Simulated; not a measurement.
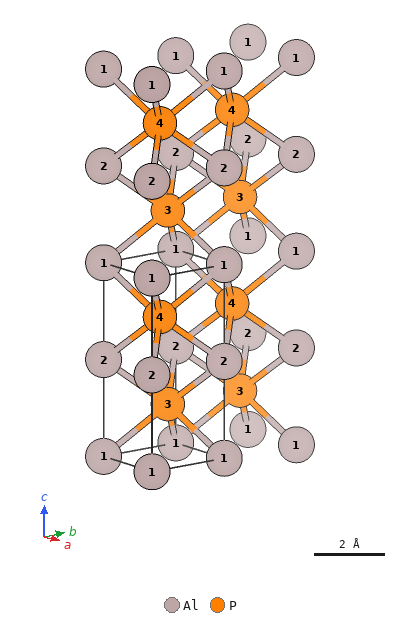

The structure (ball-and-stick view of the cell of the calculation, repeated 1 × 2 × 2, seen slightly off an axis; atoms are numbered from 1 in the order of the input). Near neighbours in the crystal (not all of them lie inside the picture): Al has 6 P at 2.47 Å; P has 6 Al at 2.47 Å.

# AlP: single-point calculation

The run: single-point calculation of AlP (4 atoms in the cell). Method and program: DFT, PBE, all-electron LAPW, scalar-relativistic, no spin polarisation.

It belongs to a series of runs on one base structure; here: NiAs relaxed under pressure, LAPW. Figures and captions count atoms from 1; the log counts them from 0 in places.

**Input**
```yaml
crystal:
  lattice:
    - [3.5137699467, 0.0, 0.0]
    - [-1.7568849733, 3.0430140369, 0.0]
    - [0.0, 0.0, 5.6561036245]
  atoms:
    - { symbol: Al, position: [0.0, 0.0, 0.0] }
    - { symbol: Al, position: [0.0, 0.0, 0.5] }
    - { symbol: P, position: [0.3333333333, 0.6666666667, 0.25] }
    - { symbol: P, position: [0.6666666667, 0.3333333333, 0.75] }
kpoints:
  mp_grid: { grid: [11, 11, 6] }
scf:
  occupations: { method: fermi_dirac, width: 0.08 }
hamiltonian:
  xc: pbe
  pseudopotentials: { kind: all_electron, lapw: { basis_error: 0.0005 } }
output:
  forces: true
  stress: true
  eigenvalues: true
  populations: true
```

Machine: 1 thread of Arm Neoverse V2, 112 GiB of memory available, shared host.

Run as:
```bash
dft run input.yaml --threads 1 --pin off --max-ram 3584MiB --backend cpu --events-out ev --progress --plain --runs-dir out
```

**Log**
```
Al: projections on atomic orbitals take those of the free atom 1s2 2s2 2p6 3s2 3p1, of charge +0.00 (hamiltonian.pseudopotentials.projection_atoms)
P: projections on atomic orbitals take those of the free atom 1s2 2s2 2p6 3s2 3p3, of charge +0.00 (hamiltonian.pseudopotentials.projection_atoms)
LAPW: plane waves up to 7.444 Å⁻¹, error target 5.0e-4 eV per atom; small_component_spin mean_spin; Al in spheres of 1.267 Å, 11 of its electrons in bands, Dirac shells []; P in spheres of 1.206 Å, 13 of its electrons in bands, Dirac shells [] (how accurate: hamiltonian.pseudopotentials.lapw.basis_error, Limitations)
Engine: dft, aarch64-unknown-linux-gnu
Pseudopotentials: kind: all_electron
Pseudopotential: Al, LAPW, valence charge 11, lapw/all_electron/scalar/gaussian/Al, Koelling and Harmon's equation, gaussian nucleus
Pseudopotential: P, LAPW, valence charge 13, lapw/all_electron/scalar/gaussian/P, Koelling and Harmon's equation, gaussian nucleus
Functional definition: PBE
  parameter kappa = 0.804
  parameter beta = 0.06672455060314922
  exchange = pbe_x(kappa = kappa, mu = beta*pi^2/3)
  correlation = pbe_c(beta = beta)
Crystal: 4 atoms, lattice volume = 60.478 Å³
Basis set: ecut = 211.14925745837837 eV, 391 PW (Γ), exchange–correlation at level 2
Bands: 29, of which v1, the nominal top of the filled ones, is band 24 counted from 1 (23 counted from 0)
Symmetry: 24 space group operations
Space group: P63/mmc (ITA 194), of the structure as read, at distance tolerance 3.9e-5 Å
k-points: 64 of 726
Non-local potential: Al, projectors of the file, none
Non-local potential: P, projectors of the file, none
Initial density: superposition of atomic densities (chi_scale 0.1, normalization cell, long waves kept (reshape's long-wave potential 0.00 eV rms))
Initial wavefunctions: plane waves of lowest kinetic energy (no species holds an atomic orbital)
Functional: x = pbe(κ = 0.804, μ = 0.2195149727645171), c = pbe(β = 0.06672455060314922)
iter 1 solved again at ethr=2.48e-3 eV; its pass at ethr=1.00e-1 eV (dr2=1.19e0 eV) is discarded
SCF iter   1: F=—  HF=-31834.822218 eV  |F-HF|=—  |Δ(HF+E_count)|=         —  Δρ=3.90e-2  dr2=1.19e0  ethr=2.48e-3  ⟨swp⟩=2.0  Hψ=12916  notcnv=0
preconditioner: auto → Kerker (q_TF=auto, 2.625 Å⁻¹)  [metal: Δε(μ)=0.139 eV  Ē_g=9.541 eV  σ=0.080 eV  W_gap=0.36  n_scr=22 (ndim 8)  ℏωp=19.1 eV  f_vac=0.000  D(μ)=0.37/eV (n_scr^D=0)]
SCF iter   2: F=—  HF=-31834.511231 eV  |F-HF|=—  |Δ(HF+E_count)|=   3.11e-1  Δρ=2.33e-2  dr2=4.29e-1  ethr=2.48e-3  ⟨swp⟩=2.0  Hψ=5248  notcnv=0
SCF iter   3: F=—  HF=-31834.424944 eV  |F-HF|=—  |Δ(HF+E_count)|=   8.63e-2  Δρ=8.47e-3  dr2=6.28e-2  ethr=8.93e-4  ⟨swp⟩=2.0  Hψ=5244  notcnv=0
iter 4 solved again at ethr=3.42e-6 eV; its pass at ethr=1.31e-4 eV (dr2=1.64e-3 eV) is discarded
SCF iter   4: F=—  HF=-31834.423721 eV  |F-HF|=—  |Δ(HF+E_count)|=         —  Δρ=1.51e-3  dr2=1.63e-3  ethr=3.42e-6  ⟨swp⟩=2.0  Hψ=8752  notcnv=0
the basis was enlarged: its passes take 500.0 KiB over the memory plan, 1 of 1 planned eigensolver slots
SCF iter   5: F=—  HF=-31834.423745 eV  |F-HF|=—  |Δ(HF+E_count)|=   2.38e-5  Δρ=6.22e-4  dr2=2.39e-4  ethr=3.41e-6  ⟨swp⟩=2.3  Hψ=4980  notcnv=0
SCF iter   6: F=—  HF=-31834.423898 eV  |F-HF|=—  |Δ(HF+E_count)|=   1.53e-4  Δρ=1.51e-4  dr2=1.73e-5  ethr=4.98e-7  ⟨swp⟩=3.0  Hψ=5329  notcnv=0
SCF iter   7: F=—  HF=-31834.423905 eV  |F-HF|=—  |Δ(HF+E_count)|=   6.89e-6  Δρ=5.03e-5  dr2=2.72e-6  ethr=3.61e-8  ⟨swp⟩=3.0  Hψ=5305  notcnv=0
SCF iter   8: F=—  HF=-31834.423905 eV  |F-HF|=—  |Δ(HF+E_count)|=   2.40e-7  Δρ=2.07e-5  dr2=3.12e-7  ethr=5.66e-9  ⟨swp⟩=2.6  Hψ=5021  notcnv=0
SCF iter   9: F=-31834.423905 eV  HF=-31834.423905 eV  |F-HF|=1.52e-9  |Δ(HF+E_count)|=   5.35e-8  Δρ=3.24e-6  dr2=4.32e-9  ethr=6.50e-10  ⟨swp⟩=2.0  Hψ=4936  notcnv=0
SCF 1 converged in 9 iterations: F = -31834.423905 eV  dr2 = 4.32e-9
SCF converged after 9 iterations
Free energy (F): -31834.423905 eV
Harris-Foulkes:  -31834.423905 eV  (|F-HF|=1.52e-9)
Internal energy: -31834.409812 eV  (E = F + TS)
E sigma→0 (E₀):  -31834.416858 eV
Entropy (-TS):   -0.014093 eV (-3.523 meV/atom)
Fermi energy:    10.710584 eV
--- Per-component energies (eV) ---
  E_band       = -2851.109089
  E_kinetic    = 31936.758617
  E_xc         = -2281.885008
  E_electrostatic = -61489.283420  (all electrons and nuclei)
  E_smearing   = -0.014093  (= −TS)
  E_closure    = 0.000000  (closes the sum)
  E_atoms      = -31814.814375  (free atoms, spherical and without spin; not in F)
  Σ components = -31834.423905   (vs F -31834.423905, Δ=0.00e0)
  Basis errors (estimates in eV, not in F): energy 2.1e-4 per atom: plane waves 1.9e-4 (1.0e-4 summed), levels above the bands 5.1e-26, relativity 3.6e-9, radial functions 2.2e-5, core shells 2.8e-13; eigenvalues (radial functions only) 8.6e-7; not estimated: angular momenta, meshes, grids; target (lapw.basis_error) 5.0e-4; muffin-tin radii Al 1.267 Å, P 1.206 Å
--- Forces (eV/Å), atoms counted from 1 ---
  atom   1  Al     0.00000000    -0.00000000     0.00000000
  atom   2  Al     0.00000000    -0.00000000     0.00000000
  atom   3  P      0.00000000     0.00000000    -0.00000000
  atom   4  P     -0.00000000    -0.00000000     0.00000000
  max |Σ_I F_I| component: 4.63e-18 eV/Å
--- Stress (GPa, compression-positive) ---
        8.676047      -0.000000      -0.000000
       -0.000000       8.676047      -0.000000
       -0.000000      -0.000000       8.722816
  P = ⅓ Tr σ = 8.6916 GPa (86.916 kbar)
--- Band table (eV; the first three rows and the last of 64) ---
  k-point 0: bands = ["-156.8372", "-156.8372", "-107.3111", "-107.3110", "-107.3033", "-107.3033", "-107.3033", "-107.3033", "-92.6932", "-92.6921", "-54.1683", "-54.1591", "-54.1591", "-54.1580", "-54.1580", "-54.1547", "-3.0822", "-0.1094", "2.9388", "10.1542", "10.1542", "10.4716", "10.4716", "11.2842", "13.9203", "13.9599", "15.9767", "15.9965", "15.9965"]
  k-point 1: bands = ["-156.8372", "-156.8372", "-107.3111", "-107.3110", "-107.3033", "-107.3033", "-107.3033", "-107.3033", "-92.6931", "-92.6922", "-54.1674", "-54.1590", "-54.1590", "-54.1580", "-54.1580", "-54.1556", "-2.9680", "-0.5508", "3.5872", "10.1955", "10.1955", "10.3626", "10.4757", "10.4757", "13.9521", "14.0022", "15.5490", "15.5490", "15.9308"]
  k-point 2: bands = ["-156.8372", "-156.8372", "-107.3111", "-107.3110", "-107.3033", "-107.3033", "-107.3033", "-107.3033", "-92.6929", "-92.6924", "-54.1649", "-54.1588", "-54.1588", "-54.1582", "-54.1582", "-54.1581", "-2.6287", "-1.3471", "4.9977", "8.5891", "10.2985", "10.2985", "10.4669", "10.4669", "14.0225", "14.0584", "15.0405", "15.0405", "15.2232"]
  k-point 63: bands = ["-156.8372", "-156.8372", "-107.3110", "-107.3110", "-107.3033", "-107.3033", "-107.3033", "-107.3033", "-92.6926", "-92.6926", "-54.1613", "-54.1613", "-54.1594", "-54.1594", "-54.1592", "-54.1592", "0.6659", "0.6659", "3.9155", "3.9155", "5.2560", "5.2560", "10.0523", "10.0523", "13.1224", "13.1224", "14.1030", "14.1030", "17.3651"]
--- Löwdin populations: 4 sites ---
  site symbol       q [e]
     0     Al     12.6362
     1     Al     12.6362
     2      P     15.2685
     3      P     15.2685
  spilling = 0.003405 (of n_electrons = 56.000000)
```

**File populations.tsv**
```
# site	symbol	l	j	q
# orbitals = lowdin
# n_electrons = 56.000000
# spilling = 0.003405
# projection_atom_Al: 1s2 2s2 2p6 3s2 3p1
# projection_atom_P: 1s2 2s2 2p6 3s2 3p3
0	Al	0_1S	-	1.999828
0	Al	0_2S	-	1.984658
0	Al	0_3S	-	0.797494
0	Al	1_2P	-	5.994468
0	Al	1_3P	-	1.859711
1	Al	0_1S	-	1.999828
1	Al	0_2S	-	1.984658
1	Al	0_3S	-	0.797494
1	Al	1_2P	-	5.994468
1	Al	1_3P	-	1.859711
2	P	0_1S	-	1.999787
2	P	0_2S	-	1.984485
2	P	0_3S	-	1.402738
2	P	1_2P	-	5.997449
2	P	1_3P	-	3.884042
3	P	0_1S	-	1.999787
3	P	0_2S	-	1.984485
3	P	0_3S	-	1.402738
3	P	1_2P	-	5.997449
3	P	1_3P	-	3.884042
```

**Key numbers**

| quantity | value |
| --- | --- |
| outcome | converged |
| space group (tolerance 0.01 Å) | P6₃/mmc (194) |
| electrons in bands (core shells apart) | 48 |
| free energy | −31834.4239 eV |
| Fermi energy | 10.711 eV |
| pressure | 8.69 GPa |
| largest force (length of the vector) | under 0.001 eV/Å |
| wall time | 21 s |
| peak memory | 0.4 GiB |

**Remarks**

The cell is under a pressure of 8.7 GPa at this level, so it is not at its equilibrium volume.
